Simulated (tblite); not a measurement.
**C4H4F4O2: molecular dynamics (part 1 of 3)**

The run: molecular dynamics of C4H4F4O2. Method and program: GFN2-xTB Langevin dynamics, gas phase (tblite 0.8.0).

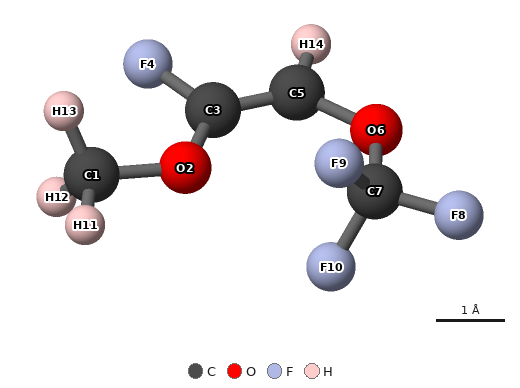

Fig. 1: The structure as given in the input (ball-and-stick view, seen at a tilt; atoms are numbered from 1 in the order of the input). Bond lengths as drawn: C–C 1.33 Å, C–F 1.33 to 1.35 Å, C–H 1.07 to 1.09 Å and C–O 1.32 to 1.42 Å.

The input
```
{"job": {"kind": "md", "xc": "GFN2-xTB", "basis": "xTB", "temperature": 300, "steps": 2000, "every": 50}, "charge": 0, "multiplicity": 1}
C     -1.808058    -1.344598     0.069942
O     -0.604945    -0.595279    -0.013268
C     -0.661741     0.621928    -0.541288
F     -1.882254     1.022217    -0.952796
C      0.333274     1.489020    -0.712286
O      1.682549     1.339641    -0.381357
C      2.119977     0.225463     0.178618
F      3.428438     0.352208     0.385001
F      1.569761    -0.048031     1.370636
F      1.956065    -0.873145    -0.572812
H     -1.522271    -2.288769     0.525728
H     -2.229832    -1.519495    -0.922371
H     -2.544427    -0.834243     0.694798
H      0.162788     2.452610    -1.155691
```

The first line tells a small driver script what to run in tblite; the rest is the geometry in Å.

Launch command:
```bash
OMP_NUM_THREADS=1 python <driver script> task.json out
```

The program's output
```
t/fs     T/K      E/eV
    0.0   232.4  -1024.76611
   25.0   207.4  -1024.52477
   50.0   230.1  -1024.45584
   75.0   223.5  -1024.48828
  100.0   211.4  -1024.43691
  125.0   191.1  -1024.35109
  150.0   270.0  -1024.47018
  175.0   209.7  -1024.30710
  200.0   271.8  -1024.53896
  225.0   196.8  -1024.19099
  250.0   293.7  -1024.35720
  275.0   254.4  -1024.36982
  300.0   176.3  -1024.28521
  325.0   244.7  -1024.27780
  350.0   318.1  -1024.43953
  375.0   242.9  -1024.29656
  400.0   234.3  -1024.30080
  425.0   264.7  -1024.34707
  450.0   325.7  -1024.34017
  475.0   268.3  -1024.32856
  500.0   166.7  -1024.22126
  525.0   240.5  -1024.41630
  550.0   263.8  -1024.35996
  575.0   247.7  -1024.24004
  600.0   300.4  -1024.32211
  625.0   293.5  -1024.26189
  650.0   272.1  -1024.33585
  675.0   283.1  -1024.27941
  700.0   196.9  -1024.27669
  725.0   192.2  -1024.23643
  750.0   294.6  -1024.24264
  775.0   279.2  -1024.35422
  800.0   223.3  -1024.17917
  825.0   219.1  -1024.33242
  850.0   149.9  -1024.14452
  875.0   250.5  -1024.46455
  900.0   159.7  -1024.22633
  925.0   258.0  -1024.27071
  950.0   355.4  -1024.32660
  975.0   271.9  -1024.12967
 1000.0   275.5  -1024.08224
```

Trajectory as extended XYZ (Å, eV, eV/Å), 41 frames, from step=0 to step=40
```
14
Properties=species:S:1:pos:R:3:forces:R:3 step=0 time_fs=0.0 energy=-1024.76611 temperature=232.4
C    -1.8081   -1.3446    0.0699    0.0005  -0.0015   0.0014
O    -0.6049   -0.5953   -0.0133    0.0044  -0.0015   0.0001
C    -0.6617    0.6219   -0.5413    0.0037   0.0009   0.0019
F    -1.8823    1.0222   -0.9528    0.0012  -0.0017   0.0004
C     0.3333    1.4890   -0.7123    0.0036   0.0015  -0.0004
O     1.6825    1.3396   -0.3814    0.0051  -0.0025   0.0015
C     2.1200    0.2255    0.1786   -0.0013  -0.0020   0.0012
F     3.4284    0.3522    0.3850   -0.0024  -0.0010  -0.0008
F     1.5698   -0.0480    1.3706   -0.0048   0.0047   0.0010
F     1.9561   -0.8731   -0.5728   -0.0035   0.0027  -0.0051
H    -1.5223   -2.2888    0.5257   -0.0018  -0.0045   0.0012
H    -2.2298   -1.5195   -0.9224    0.0005   0.0006  -0.0015
H    -2.5444   -0.8342    0.6948   -0.0012   0.0018   0.0006
H     0.1628    2.4526   -1.1557   -0.0041   0.0024  -0.0016
14
Properties=species:S:1:pos:R:3:forces:R:3 step=1 time_fs=25.0 energy=-1024.52477 temperature=207.4
C    -1.8806   -1.3310    0.0512    0.3579  -1.0354  -0.5015
O    -0.6445   -0.6357   -0.0725   -0.2312   0.4433  -0.1380
C    -0.6716    0.6241   -0.5059   -2.2777  -1.9214   0.2594
F    -1.9261    1.0371   -0.8253    0.2382   0.1738  -0.0271
C     0.2905    1.4490   -0.7572    2.7044   2.0785   0.0075
O     1.6791    1.3451   -0.4385   -0.6674   0.1606  -0.2916
C     2.1289    0.2819    0.1705   -1.4367  -1.5070  -0.2539
F     3.3892    0.4149    0.4642    0.4573  -0.1486  -0.0512
F     1.4694   -0.0171    1.3273    0.4295   0.1625  -0.4179
F     1.9544   -0.8798   -0.6092    0.5444   1.1028   0.8314
H    -1.5264   -2.3335    0.3160   -0.2513   0.0511   0.0932
H    -2.4533   -1.4326   -0.8984    0.4379   0.4197   0.4573
H    -2.5159   -0.9514    0.8399   -0.0647   0.3106   0.1068
H     0.1466    2.4702   -1.0866   -0.2407  -0.2905  -0.0743
14
Properties=species:S:1:pos:R:3:forces:R:3 step=2 time_fs=50.0 energy=-1024.45584 temperature=230.1
C    -1.9559   -1.3428    0.0336    0.5312  -1.3335  -1.2720
O    -0.6913   -0.6709   -0.0787   -1.4221   0.1097   0.1253
C    -0.7700    0.5698   -0.5203    1.7526   1.9887  -0.4576
F    -1.9703    1.1075   -0.8123   -0.3557  -0.4639  -0.0591
C     0.2491    1.4408   -0.7563   -1.7704  -0.9888   0.3296
O     1.5708    1.3324   -0.4447    1.3467   0.2493   0.0107
C     2.0317    0.2967    0.2181   -0.9712  -0.6114  -0.6638
F     3.2874    0.4672    0.4872    1.0659   0.4484   0.7466
F     1.3301    0.0127    1.3117    0.1864   0.1726   0.8173
F     1.9944   -0.8387   -0.4861   -0.1447  -0.7091  -0.5942
H    -1.6301   -2.3951   -0.0149   -0.3351   0.1563   0.1875
H    -2.6234   -1.1799   -0.8454    0.5309   0.1851   0.5295
H    -2.5136   -1.1853    0.9389    0.1093   0.4768   0.4458
H     0.1200    2.4096   -1.1756   -0.5239   0.3199  -0.1456
14
Properties=species:S:1:pos:R:3:forces:R:3 step=3 time_fs=75.0 energy=-1024.48828 temperature=223.5
C    -1.9344   -1.3656   -0.0377    1.3504  -0.1247  -0.6076
O    -0.6807   -0.5933   -0.0711   -2.0269   0.0178  -0.4528
C    -0.8173    0.6541   -0.5455    0.5359   0.0278   0.2051
F    -2.0461    1.0769   -0.8944    0.0441  -0.1445   0.1393
C     0.1821    1.5220   -0.6982   -0.2315   0.4581  -0.0526
O     1.5243    1.3067   -0.4340    0.6343  -0.9814   0.2905
C     1.9462    0.2203    0.2193    0.5268   0.9355   1.4459
F     3.2303    0.5069    0.6393   -1.2152  -0.4781  -0.5080
F     1.2432    0.0148    1.4061    0.8346  -0.0927  -1.3871
F     2.0186   -0.9263   -0.4579   -0.3011   0.5851   0.4007
H    -1.5763   -2.3881   -0.1163   -0.1227  -0.1449  -0.0682
H    -2.6011   -1.1239   -0.8681    0.2591   0.0163   0.0036
H    -2.4668   -1.2562    0.8833   -0.0945   0.3812   0.6567
H     0.0602    2.5604   -0.9944   -0.1934  -0.4556  -0.0655
14
Properties=species:S:1:pos:R:3:forces:R:3 step=4 time_fs=100.0 energy=-1024.43691 temperature=211.4
C    -1.8838   -1.4295   -0.1770   -1.1906   0.3444   0.8974
O    -0.7903   -0.5582   -0.1505    1.0550  -0.0428   0.0119
C    -0.8374    0.7061   -0.5479   -1.8660  -1.9445  -0.0353
F    -2.0815    1.0564   -0.9568    0.4776   0.6064   0.1538
C     0.1748    1.5202   -0.5920    1.9172   2.0879  -0.5055
O     1.5624    1.2750   -0.3842   -0.6573  -0.0570   0.4989
C     1.9584    0.2333    0.3479    0.8224   1.3711   0.3018
F     3.2463    0.4897    0.7957   -1.3144  -0.2738  -0.5256
F     1.2285   -0.0342    1.4092   -0.3099   0.3602   0.9397
F     1.9808   -0.8792   -0.3121    0.4830  -1.4163  -1.0696
H    -1.4384   -2.4041   -0.1414    0.0772  -0.5587  -0.2235
H    -2.5560   -1.2968   -1.0414    0.3600  -0.0317   0.2830
H    -2.4677   -1.3012    0.7796    0.2256  -0.0198  -0.8204
H     0.0776    2.5554   -0.9205   -0.0798  -0.4254   0.0934
14
Properties=species:S:1:pos:R:3:forces:R:3 step=5 time_fs=125.0 energy=-1024.35109 temperature=191.1
C    -1.8275   -1.5373   -0.2853   -1.2230   0.8975   0.8499
O    -0.7503   -0.6527   -0.1403    0.8627  -0.4118   0.0139
C    -0.8182    0.5775   -0.5547    1.1188   3.2171  -0.3191
F    -2.0281    1.1381   -0.9516    0.6634  -1.0138   0.4054
C     0.1829    1.5360   -0.5462   -1.3037  -2.8197   0.2247
O     1.5456    1.2554   -0.2718   -0.5252   0.6270  -0.5973
C     1.9119    0.2227    0.4583    0.5691  -0.3782  -1.7588
F     3.1693    0.3941    0.8068    0.6497   0.4292   0.6357
F     1.1753    0.0499    1.5063   -0.5784  -0.6205   1.1765
F     2.0074   -0.9756   -0.2393   -0.8071   0.5801   0.3521
H    -1.5130   -2.5595   -0.2877    0.4814  -0.3249  -0.0885
H    -2.3917   -1.2697   -1.1555   -0.3448  -0.1816  -0.7787
H    -2.5019   -1.3597    0.5733    0.0554  -0.3068  -0.0677
H    -0.0686    2.5225   -0.8536    0.3816   0.3064  -0.0480
14
Properties=species:S:1:pos:R:3:forces:R:3 step=6 time_fs=150.0 energy=-1024.47018 temperature=270.0
C    -1.8227   -1.6175   -0.4454   -0.2341   0.9810   0.5994
O    -0.7756   -0.6809   -0.1478    0.9144  -1.1358   0.4556
C    -0.7644    0.5766   -0.4693   -1.0761   0.6258  -1.4459
F    -1.9443    1.0533   -1.0151    0.2373  -0.2522   0.5178
C     0.2229    1.4701   -0.5391   -0.2175  -0.9905   0.1296
O     1.5644    1.2031   -0.2536    0.1216   1.0533  -0.4251
C     1.9144    0.2193    0.5192   -1.1502  -0.9815   0.0551
F     3.1452    0.3817    0.9037    0.8102   0.0761   0.4556
F     1.1196    0.1143    1.6245    0.5474  -0.2302  -0.4038
F     1.8849   -1.0081   -0.1010   -0.1437   0.5292   0.4557
H    -1.4089   -2.6358   -0.4172   -0.0874   0.6222   0.1176
H    -2.2845   -1.3869   -1.3914    0.0128  -0.0788  -0.5709
H    -2.5834   -1.4157    0.3207   -0.0551  -0.6261   0.0118
H    -0.0088    2.4420   -0.9052    0.3202   0.4076   0.0475
14
Properties=species:S:1:pos:R:3:forces:R:3 step=7 time_fs=175.0 energy=-1024.30710 temperature=209.7
C    -1.8012   -1.5852   -0.5248    1.7387   0.4491  -1.1458
O    -0.7218   -0.6980   -0.1042   -0.7805  -0.2617  -0.4341
C    -0.7084    0.5366   -0.6094   -2.4488  -1.8562   0.4937
F    -1.9348    0.9715   -1.0627    0.9390  -0.0664   0.2651
C     0.2755    1.3736   -0.5152    1.0583   3.0392  -1.0860
O     1.6070    1.1175   -0.2364    0.0262   1.4302  -0.9528
C     1.9329    0.1892    0.5725   -1.5807  -1.0547   2.5039
F     3.1518    0.3929    1.0190    0.2807  -0.5814  -0.1580
F     1.1083    0.1633    1.7288    0.8031   0.3745  -0.6104
F     1.7212   -1.0488    0.1288    1.0694  -0.3836  -0.3136
H    -1.3943   -2.5980   -0.3864   -0.3999   0.4447   0.0684
H    -1.9755   -1.3705   -1.5941   -0.0197  -0.4370   0.2286
H    -2.6972   -1.3678   -0.0065   -0.7398   0.0009   0.7997
H     0.1677    2.4289   -0.8700    0.0542  -1.0975   0.3413
14
Properties=species:S:1:pos:R:3:forces:R:3 step=8 time_fs=200.0 energy=-1024.53896 temperature=271.8
C    -1.7862   -1.6228   -0.5557    0.8901   0.8140  -0.1306
O    -0.7220   -0.7216   -0.1644   -0.5304  -0.6344   0.1079
C    -0.7595    0.4998   -0.6409    1.3597   0.1753   0.3527
F    -1.9279    0.8969   -1.0766   -1.1370   0.6080  -0.5523
C     0.2744    1.3440   -0.6742    0.9463  -0.2980   0.3855
O     1.6204    1.0311   -0.2577   -0.9900   0.3235  -0.5497
C     1.8736    0.1445    0.6489    0.2047  -1.0900   1.4296
F     3.1593    0.2320    1.0282   -0.2435   0.3993  -0.1320
F     1.1416    0.2449    1.8125    0.2850   0.1721  -0.8265
F     1.7583   -1.1688    0.3212   -0.2480   0.4084  -0.3255
H    -1.4664   -2.5091   -0.0822    0.0908  -1.2025   0.4695
H    -1.7406   -1.7462   -1.6362   -0.3456   0.0417  -0.0726
H    -2.7569   -1.3202   -0.1824   -0.1095   0.2464  -0.1077
H     0.2489    2.3562   -1.0210   -0.1725   0.0361  -0.0481
14
Properties=species:S:1:pos:R:3:forces:R:3 step=9 time_fs=225.0 energy=-1024.19099 temperature=196.8
C    -1.7459   -1.6895   -0.6222   -0.4206   0.1893   2.8914
O    -0.7040   -0.8187   -0.1600   -1.2113   0.9696  -0.6608
C    -0.8060    0.4263   -0.6892    2.5143  -0.1270   0.3570
F    -1.9621    0.9054   -1.1399   -0.0390  -0.3601   0.0004
C     0.3171    1.1622   -0.8335    0.5014   0.7351   0.6520
O     1.6224    0.8615   -0.2756   -1.7183   0.3684  -1.4754
C     1.8190    0.0452    0.7182    2.2534  -0.2710  -0.3010
F     3.1811    0.2317    1.0086   -1.3644  -0.1695   0.2225
F     1.1319    0.3463    1.8073   -0.0227  -0.7167   0.0154
F     1.7940   -1.2848    0.4126   -0.5877   0.8983   0.5936
H    -1.5957   -2.5964   -0.0101   -0.3198   0.3129  -0.1664
H    -1.5726   -1.9410   -1.6148   -0.1164  -0.1949  -1.8575
H    -2.7354   -1.2047   -0.3763    0.7938  -0.7400  -0.5558
H     0.3671    2.1940   -1.2259   -0.2625  -0.8944   0.2846
14
Properties=species:S:1:pos:R:3:forces:R:3 step=10 time_fs=250.0 energy=-1024.35720 temperature=293.7
C    -1.7775   -1.8210   -0.6410   -1.7426  -0.9016   1.6178
O    -0.8609   -0.9015   -0.1384    1.8022   0.6396   0.1138
C    -0.6893    0.2890   -0.7277   -0.8138  -0.5782   0.6282
F    -1.8629    0.8229   -1.0871   -0.5687   0.3928  -0.5428
C     0.3597    1.0953   -0.8196    0.7057  -0.4535   0.3090
O     1.6779    0.7288   -0.4675   -0.5958   0.2551   0.6359
C     1.8536    0.0533    0.6706    1.5390  -0.1891  -0.4630
F     3.1451    0.2177    1.0581   -0.1437  -0.0385  -0.5187
F     1.1813    0.3389    1.7445   -1.3125   1.1804   0.7069
F     1.6716   -1.2506    0.5480    0.1504  -0.9949  -0.5698
H    -1.7165   -2.7322    0.0237    0.3174   0.8276  -0.5809
H    -1.5741   -2.1354   -1.6511   -0.1777   0.2134  -0.4034
H    -2.8177   -1.4335   -0.4248    0.7328  -0.2906  -0.8930
H     0.2609    2.1018   -1.1866    0.1074  -0.0624  -0.0401
14
Properties=species:S:1:pos:R:3:forces:R:3 step=11 time_fs=275.0 energy=-1024.36982 temperature=254.4
C    -1.8339   -1.8693   -0.7278   -0.2332   0.5830  -1.3722
O    -0.8669   -1.0124   -0.1568    0.6486  -0.3721   0.4523
C    -0.7009    0.1933   -0.6523   -0.7827   0.0852  -0.4620
F    -1.8689    0.7752   -1.1133    0.6994  -0.2193   0.2261
C     0.3956    0.9371   -0.7608   -1.1300  -0.4721  -0.2642
O     1.6901    0.6244   -0.4599    0.5246  -0.3936   0.5914
C     1.8886    0.0108    0.7172   -1.0814   0.7116  -0.4295
F     3.1381    0.2169    1.0420    0.3890  -0.4481   0.4922
F     1.0934    0.5598    1.6975    0.7031  -0.7072  -0.4968
F     1.6104   -1.3013    0.6617    0.3989   0.4129   0.4343
H    -1.9410   -2.7229   -0.1147    0.7342  -1.1842   0.4471
H    -1.5827   -2.1040   -1.8218   -0.4486   0.2253   1.4746
H    -2.8073   -1.4199   -0.5977   -0.5332   0.5465  -0.6849
H     0.2516    1.8950   -1.1567    0.1113   1.2323  -0.4084
14
Properties=species:S:1:pos:R:3:forces:R:3 step=12 time_fs=300.0 energy=-1024.28521 temperature=176.3
C    -1.8951   -1.9202   -0.7601    0.5294   1.2104  -1.5843
O    -0.8709   -1.0639   -0.1964   -0.3121  -1.0774   0.3686
C    -0.7185    0.1251   -0.7141   -1.4993   0.2295   0.0885
F    -1.9064    0.7122   -1.0990    0.4177  -0.1862  -0.0373
C     0.3195    0.9358   -0.7561   -0.1039   1.5916  -0.9353
O     1.6397    0.6135   -0.5088    1.2472  -0.4923   1.1236
C     1.9095    0.0760    0.7060   -1.7078  -0.2227   0.2038
F     3.1393    0.1641    1.1438    0.2851   0.7107  -0.4711
F     1.0890    0.6606    1.6504    0.7556  -0.5496  -0.4362
F     1.6621   -1.2616    0.7817   -0.2517   0.5516  -0.2265
H    -2.0886   -2.7839   -0.1838    0.7601  -0.9145   0.6466
H    -1.5525   -2.1168   -1.8122   -0.5054  -0.3226   0.8419
H    -2.8677   -1.4443   -0.7927   -0.1452   0.6570  -0.1583
H     0.1276    1.9708   -1.1602    0.5304  -1.1854   0.5761
```

The tblite run behind this (14 atoms in its input) took 24 s of wall time on one thread of AMD EPYC, with a peak memory of 0.18 GiB. The host was shared with other jobs.
